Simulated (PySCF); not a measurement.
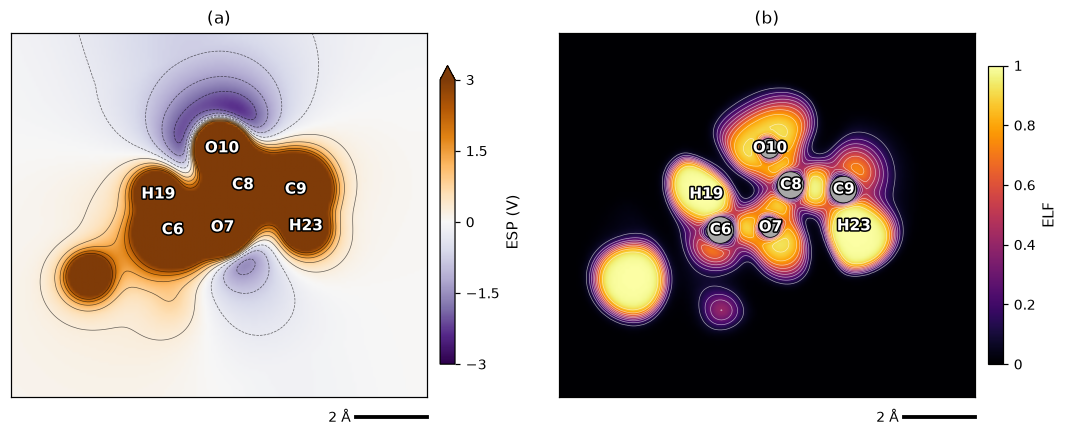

The picture shows: C6H13NO2Si. (a) electrostatic potential; (b) ELF on the plane of atoms O7, C8 and C9. Grey discs cover the atomic cores in the ELF map.

Geometry: GFN2-xTB.

Theory: PySCF 2.14.0, PBE0/pcSseg-1, SCF density, gas phase, non-relativistic.

The calculation's input:

```
{"job": {"kind": "nmr", "xc": "PBE0", "basis": "pcSseg-1"}, "charge": 0, "multiplicity": 1}
C     -2.872752     1.647744     0.932123
N     -1.789203     1.165545     0.547928
Si    -1.323224     0.049648    -0.677273
C     -0.387176    -1.330762     0.267869
C     -0.783570    -2.730185    -0.187673
C      1.113187    -1.144992     0.086302
O      1.482563     0.171715     0.484921
C      2.128437     0.946106    -0.388275
C      2.373463     2.313656     0.194144
O      2.472203     0.594930    -1.486952
H     -2.879342     2.360656     1.753622
H     -3.848505     1.410255     0.499255
H     -2.378314    -0.586588    -1.482141
H     -0.470104     0.855950    -1.544179
H     -0.596712    -1.239652     1.337965
H     -1.844654    -2.900391    -0.022858
H     -0.575941    -2.861686    -1.247529
H     -0.226899    -3.488385     0.362815
H      1.399697    -1.294365    -0.959983
H      1.679898    -1.845453     0.711675
H      3.443932     2.460176     0.320101
H      2.009875     3.065937    -0.500845
H      1.868388     2.407125     1.149352
```

Command:

```sh
OMP_NUM_THREADS=1 python probes_run.py task.json out
```

> Describe what can be read from this map.

- The section cuts through C, O and H sites.
- C–O (1.20 Å): the ELF peaks at about 0.85 between the atoms; a short, multiple covalent bond.
- C–C (1.51 Å): the ELF peaks at about 0.95 between the atoms: localised, covalent bonding.
- C–H (1.08 Å): the ELF climbs to about 1 towards the hydrogen, as it does in any bond to H: an ordinary covalent bond to hydrogen.
- C–O (1.33 Å): the ELF peaks at about 0.85 between the atoms (a shared but strongly polarised pair).
- The ELF also peaks beside O7 and O10, away from the bonds: lone-pair regions.
- Outside the dense part of the molecule the potential is most negative (−2.3 V) near O10.

Time and hardware: the PBE0/pcSseg-1 NMR shielding run behind this (23 atoms in its input) took 80 s (wall time) on one thread of Arm Neoverse V1, with a peak memory of 1.1 GiB. The host was shared with other jobs, which can slow a run.
